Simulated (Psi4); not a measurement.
# TPSSh/def2-TZVPP run of CCl2 (dichloromethylene)

Aim: the vertical singlet–triplet gap of CCl2 (dichloromethylene) at TPSSh/def2-TZVPP, from 2 runs. 

Program for the calculation: Psi4 1.11.

### 1 Starting point

CCl2: 3 atoms, total charge 0, spin state singlet. As SMILES, `Cl[C]Cl`. Geometry: relaxed at PBE0-D4/def2-TZVP.

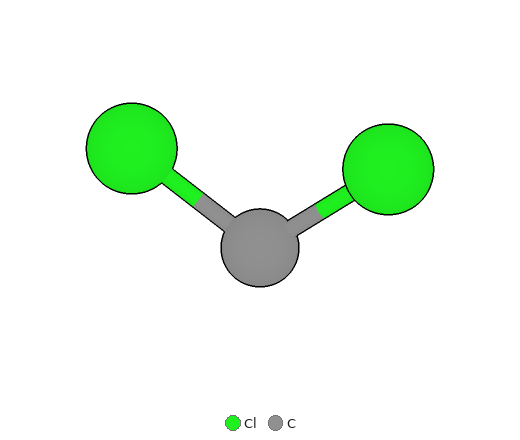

The structure, seen from a chosen angle (chlorine green, carbon grey).

### 2 A single-point energy at TPSSh/def2-TZVPP

ccl2.py reads:

```python
import psi4

psi4.set_memory(1600000000)
psi4.set_num_threads(1)
psi4.set_output_file('output.dat', False)

molecule = psi4.geometry("""
Cl
C 1 1.707941
Cl 2 1.707972 1 109.48262
symmetry c1
no_reorient
no_com
""")

options = {'basis': 'def2-TZVPP', 'puream': True, 'e_convergence': 1e-09, 'd_convergence': 1e-08, 'scf_type': 'pk', 'dft_radial_points': 99, 'dft_spherical_points': 590}
psi4.set_options(options)

e_tot, wfn = psi4.energy("tpssh", molecule=molecule, return_wfn=True)
print('E =', round(e_tot, 9))
for k, v in sorted(psi4.core.scalar_variables().items()):
    print(f'{k:45s} {v:18.10f}')
```

Launch:

```bash
$ python ccl2.py
```

output.dat:

```text
[...]
  Running in c1 symmetry.
[...]
  Nuclear repulsion =  118.034058019564640
[...]
  Multiplicity = 1
[...]
  Nalpha       = 20
  Nbeta        = 20
[...]
    Number of basis functions: 115
[...]
   @RKS iter   1:  -958.39327426117165   -3.67809e-02   3.87938e-03 ADIIS/DIIS
[...]
   @RKS iter  11:  -958.47142484408130   -2.38742e-11   5.33514e-09 DIIS
[...]
    Orbital Energies [Eh]
    ---------------------
    Doubly Occupied:
       1A   -101.421628     2A   -101.421622     3A    -10.259840
       4A     -9.423487     5A     -9.423480     6A     -7.169885
       7A     -7.169878     8A     -7.164908     9A     -7.164902
      10A     -7.160912    11A     -7.160905    12A     -0.917782
      13A     -0.838451    14A     -0.592989    15A     -0.458397
      16A     -0.408115    17A     -0.405243    18A     -0.344679
      19A     -0.319127    20A     -0.250209
[...]
  @RKS Final Energy:  -958.47142484408130
   => Energetics <=
    Nuclear Repulsion Energy =            118.0340580195646396
    One-Electron Energy =               -1556.0348360064203916
    Two-Electron Energy =                 535.3757966920973104
    DFT Exchange-Correlation Energy =     -55.8464435493227214
    Empirical Dispersion Energy =           0.0000000000000000
    VV10 Nonlocal Energy =                  0.0000000000000000
    Total Energy =                       -958.4714248440812980
[...]
 Multipole Moments:
 ------------------------------------------------------------------------------------
     Multipole            Electronic (a.u.)      Nuclear  (a.u.)        Total (a.u.)
 ------------------------------------------------------------------------------------
 L = 1.  Multiply by 2.5417464519 to convert [e a0] to [Debye]
 Dipole X            :          0.6046192           -0.2158728            0.3887464
 Dipole Y            :          0.4275210           -0.1526088            0.2749122
 Dipole Z            :          0.0000000            0.0000000            0.0000000
 Magnitude           :                                                    0.4761308
[...]
```

Standard output:

```text
E = -958.471424844
CURRENT ENERGY                                   -958.4714248441
CURRENT REFERENCE ENERGY                         -958.4714248441
DD SOLVATION ENERGY                                 0.0000000000
DFT FUNCTIONAL TOTAL ENERGY                      -958.4714248441
DFT TOTAL ENERGY                                 -958.4714248441
DFT VV10 ENERGY                                     0.0000000000
DFT XC ENERGY                                     -55.8464435493
GRID ELECTRONS ALPHA                               20.0000000434
GRID ELECTRONS BETA                                20.0000000434
GRID ELECTRONS TOTAL                               40.0000000869
NUCLEAR REPULSION ENERGY                          118.0340580196
ONE-ELECTRON ENERGY                             -1556.0348360064
PCM POLARIZATION ENERGY                             0.0000000000
PE ENERGY                                           0.0000000000
SCF ITERATION ENERGY                             -958.4714248441
SCF ITERATIONS                                     11.0000000000
SCF TOTAL ENERGY                                 -958.4714248441
TWO-ELECTRON ENERGY                               535.3757966921
XC GRID RADIAL POINTS                              99.0000000000
XC GRID SPHERICAL POINTS                          590.0000000000
XC GRID TOTAL POINTS                           163135.0000000000
```

Run time: 32 s. Hardware: 1 thread of Intel Xeon Platinum 8375C at 2.90GHz (Ice Lake), shared host; peak memory 0.66 GiB.

### 3 The triplet: energy and forces at UTPSSh/def2-TZVPP

ccl2.json reads:

```json
{
 "schema_name": "qcschema_input",
 "schema_version": 1,
 "molecule": {
  "schema_name": "qcschema_molecule",
  "schema_version": 2,
  "symbols": ["Cl", "C", "Cl"],
  "geometry": [2.3370243, -0.62228681, 1.21755054, -0.43766057, -1.10567876, -0.35867002, -1.89936373, 1.72815454, -0.85888052],
  "molecular_charge": 0,
  "molecular_multiplicity": 3,
  "fix_symmetry": "c1",
  "fix_com": true,
  "fix_orientation": true
 },
 "driver": "gradient",
 "model": {
  "method": "tpssh",
  "basis": "def2-TZVPP"
 },
 "keywords": {
  "reference": "uks",
  "puream": true,
  "e_convergence": 1e-09,
  "d_convergence": 1e-08,
  "scf_type": "pk",
  "dft_radial_points": 99,
  "dft_spherical_points": 590,
  "maxiter": 200,
  "scf_properties": ["DIPOLE", "MULLIKEN_CHARGES", "LOWDIN_CHARGES"]
 }
}
```

Launch:

```bash
$ psi4 --qcschema ccl2.json -n 1 --memory 1600MB
```

stdout, shortened:

```text
[...]
  Running in c1 symmetry.
[...]
  Nuclear repulsion =  118.034069041060604
[...]
  Multiplicity = 3
[...]
  Nalpha       = 21
  Nbeta        = 19
[...]
    Number of basis functions: 115
[...]
   @UKS iter   1:  -958.32373384806124    3.27601e-02   4.22313e-03 DIIS/ADIIS
[...]
   @UKS iter  13:  -958.43621432576174   -1.10276e-11   3.29004e-09 DIIS
[...]
   @S^2 Observed:                2.008422141E+00
[...]
  @UKS Final Energy:  -958.43621432576174
   => Energetics <=
    Nuclear Repulsion Energy =            118.0340690410606044
    One-Electron Energy =               -1556.2411078336713217
    Two-Electron Energy =                 535.6567688983163862
    DFT Exchange-Correlation Energy =     -55.8859444314673226
    Empirical Dispersion Energy =           0.0000000000000000
    VV10 Nonlocal Energy =                  0.0000000000000000
    Total Energy =                       -958.4362143257617390
[...]
 Multipole Moments:
 ------------------------------------------------------------------------------------
     Multipole            Electronic (a.u.)      Nuclear  (a.u.)        Total (a.u.)
 ------------------------------------------------------------------------------------
 L = 1.  Multiply by 2.5417464519 to convert [e a0] to [Debye]
 Dipole X            :         -4.7851907            4.8142663            0.0290756
 Dipole Y            :        -12.0923348           12.1656788            0.0733440
 Dipole Z            :         -3.9215546            3.9453702            0.0238156
 Magnitude           :                                                    0.0824131
[...]
  Mulliken Charges: (a.u.)
   Center  Symbol    Alpha    Beta     Spin     Total
       1    CL     8.61086  8.39212  0.21874 -0.00297
       2     C     3.77828  2.21576  1.56252  0.00596
       3    CL     8.61086  8.39213  0.21873 -0.00299
[...]
  -Total Gradient:
     Atom            X                  Y                   Z
    ------   -----------------  -----------------  -----------------
       1       -0.003646531844     0.023972259561     0.000558918895
       2       -0.014241100268    -0.036000979848    -0.011673069792
       3        0.017888426255     0.012030724888     0.011114801527
[...]
```

The result, in JSON:

```text
{
 "driver": "gradient",
 "model": {
  "method": "tpssh",
  "basis": "def2-TZVPP"
 },
 "success": true,
 "return_result": [-0.0036465318438251293, 0.02397225956107958, 0.0005589188947002915, -0.01424110026758453, -0.036000979848104075, -0.01167306979232878, 0.017888426254701592, 0.01203072488843343, 0.011114801527065038],
 "properties": {
  "calcinfo_nbasis": 115,
  "calcinfo_nmo": 115,
  "calcinfo_nalpha": 21,
  "calcinfo_nbeta": 19,
  "calcinfo_natom": 3,
  "nuclear_repulsion_energy": 118.0340690410606,
  "return_energy": -958.4362143257617,
  "return_gradient": [-0.0036465318438251293, 0.02397225956107958, 0.0005589188947002915, -0.01424110026758453, -0.036000979848104075, -0.01167306979232878, 0.017888426254701592, 0.01203072488843343, 0.011114801527065038],
  "scf_one_electron_energy": -1556.2411078336713,
  "scf_two_electron_energy": 535.6567688983164,
  "scf_xc_energy": -55.88594443146732,
  "scf_dipole_moment": [0.029075589620624953, 0.07334400822296061, 0.023815634531908714],
  "scf_total_energy": -958.4362143257617,
  "scf_total_gradient": [-0.0036465318438251293, 0.02397225956107958, 0.0005589188947002915, -0.01424110026758453, -0.036000979848104075, -0.01167306979232878, 0.017888426254701592, 0.01203072488843343, 0.011114801527065038],
  "scf_iterations": 13
 }
}
```

Wall time 66 s (1 thread of Intel Xeon Platinum 8375C at 2.90GHz (Ice Lake), shared host); peak memory 0.67 GiB.

### 4 What came out

At TPSSh/def2-TZVPP:

| quantity | value |
| --- | --- |
| singlet: total energy | -958.47142 Eh |
| singlet: dipole moment | 1.21 D |
| singlet: HOMO energy | -6.81 eV |
| singlet: LUMO energy | -3.83 eV |
| singlet: HOMO–LUMO gap | 2.97 eV |
| triplet: total energy | -958.43621 Eh |
| triplet: dipole moment | 0.21 D |
| triplet: HOMO energy (highest over α and β) | -5.77 eV |
| triplet: LUMO energy (lowest over α and β) | -4.62 eV |
| triplet: ⟨S²⟩ | 2.008 |
| triplet: largest force on an atom | 2.079 eV/Å |
| vertical energy of the triplet above the singlet | 0.958 eV |

**Reading.** At this shape the triplet lies 0.96 eV (92.4 kJ/mol) above the singlet.
